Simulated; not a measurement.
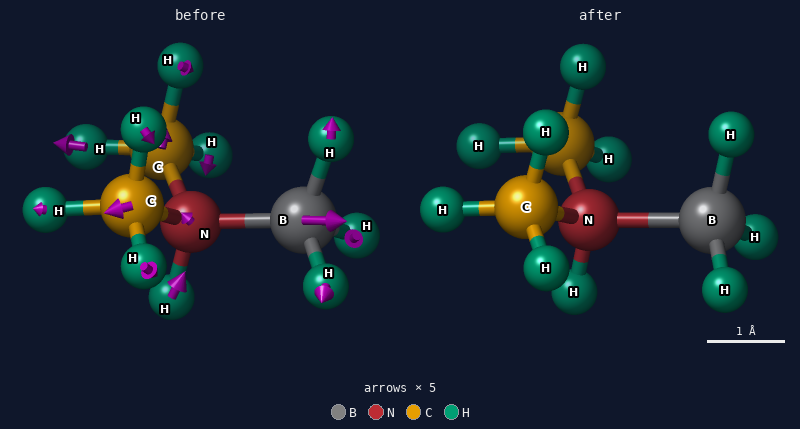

The structure of C₂H₁₀BN (coarse preliminary run) before (left) and after (right) a relaxation, at one scale. The purple arrows give the displacements, magnified 5 times.

A ball-and-stick model, seen from a free direction.

The start comes from a force field.

Theory: RKS PBE-D4/def2-SVP.

The input:
```yaml
crystal:
  periodic: [false, false, false]
  atoms:
    - {symbol: B, position_ang: [-0.765200, 0.381900, -1.120000]}
    - {symbol: N, position_ang: [0.343800, -0.011000, -0.200000]}
    - {symbol: C, position_ang: [0.456700, 0.930700, 0.912900]}
    - {symbol: C, position_ang: [0.204600, -1.365600, 0.294700]}
    - {symbol: H, position_ang: [-0.894400, -0.326300, -2.077000]}
    - {symbol: H, position_ang: [-1.850800, 0.442900, -0.541600]}
    - {symbol: H, position_ang: [-0.582800, 1.524900, -1.553400]}
    - {symbol: H, position_ang: [1.273900, 0.021900, -0.760600]}
    - {symbol: H, position_ang: [0.700000, 1.975400, 0.598900]}
    - {symbol: H, position_ang: [-0.428000, 0.951300, 1.577800]}
    - {symbol: H, position_ang: [1.337800, 0.634000, 1.590600]}
    - {symbol: H, position_ang: [-0.783800, -1.436000, 0.918600]}
    - {symbol: H, position_ang: [0.936200, -1.669400, 0.918700]}
    - {symbol: H, position_ang: [0.039100, -2.084100, -0.530800]}
basis:
  gaussian: {orbitals: def2-SVP}
hamiltonian: {xc: pbe, dispersion: d4}
relax: {f_tol: 0.03, max_steps: 200}
```

Launched with:
```bash
dft run in.yaml --threads 4 --pin off --events-out ev --progress --plain --max-ram 10444MiB
```

### Describe what moved and what it gained.

The energy falls by 70.7 kJ/mol in 5 geometry steps. The largest force component goes from 5 to 0.0065 eV/Å. The atom that moves furthest after the best rigid fit is B1 (0.13 Å). Largest moves by element: B 0.13 Å, H 0.09 Å, C 0.08 Å, N 0.04 Å. Near-neighbour distances that change, for instance: B1–N2 1.494 → 1.640 Å, C4–H13 1.008 → 1.110 Å, C4–H12 1.171 → 1.106 Å, N2–H8 1.086 → 1.031 Å. Among the angles between lasting bonds that change: N2–B1–H5 114.6° → 105.6°, H6–B1–H7 104.4° → 113.1°, N2–B1–H6 112.2° → 105.7°. Cost: 8 s on 4 threads of Arm Neoverse V1 (shared host).
